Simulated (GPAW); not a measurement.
# What passes: V chain with one S atom in line

The transmission of a V chain with one S atom in line, at zero bias (LDA in GPAW, DZP basis). The grey steps count the channels that the perfect lead has open at each energy, the most that could pass. The atoms stand where they were built, without relaxation.

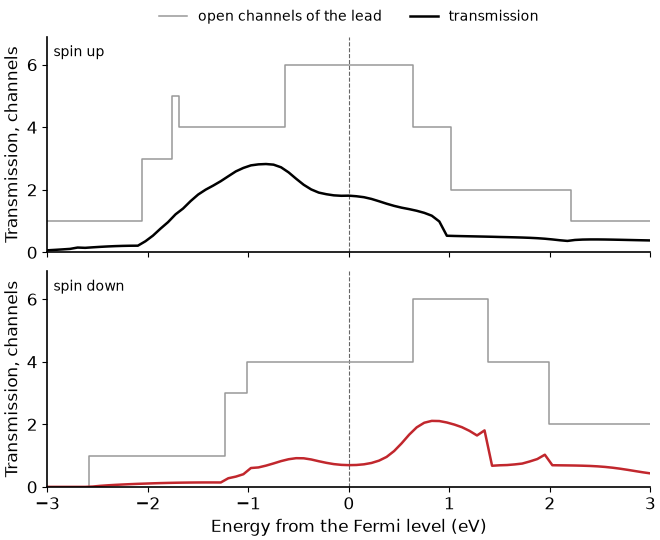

At the Fermi level 1.81 of six spin-up and 0.695 of four spin-down channels get through, together 1.25 G₀ (G₀ = 2e²/h, both spins of one channel). The leads are straight, evenly spaced chains, which a free chain of such atoms needn't be.

Values given without a source come from calculations.

Measured cost: 16 min on 1 thread of Intel Xeon Platinum 8259CL at 2.50GHz (Skylake/Cascade Lake), shared host (GPAW, transmission, LDA, LCAO, spin-polarised, V14S, 15 atoms, k-mesh 1×1×3, basis dzp, transverse mesh 1×1).
